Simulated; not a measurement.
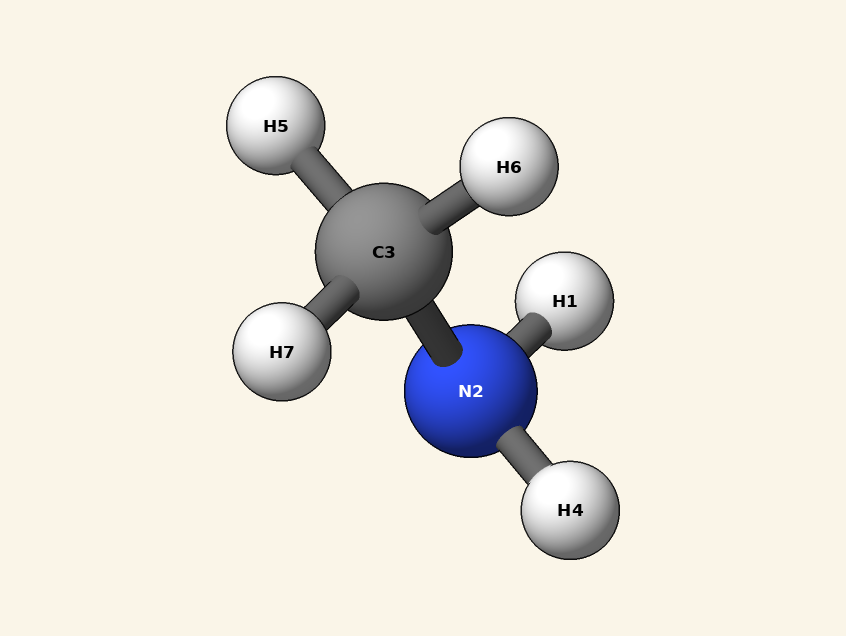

The questions are on Mulliken charges. Computed geometry: PBE0-D4/def2-TZVP optimisation. Level of theory: RKS PBE0-D4/def2-TZVP.

Q: Which atom carries the highest charge (most positive or least negative)?

A: H1, H4 (0.22 e).

Q: And the lowest?

A: N2 (−0.52 e).

List the Mulliken charges.

| atom | value (e) |
| --- | --- |
| H1 | 0.22 |
| N2 | −0.52 |
| C3 | −0.27 |
| H4 | 0.22 |
| H5 | 0.12 |
| H6 | 0.10 |
| H7 | 0.12 |

Mulliken values depend strongly on the basis set and can even reverse the polarity of a bond.

Timing: the PBE0-D4/def2-TZVP relaxation behind this (7 atoms in its input) took 3.2 s of wall time on 8 threads of Intel Xeon at 2.5 GHz. The host was shared, and the program was a development build.
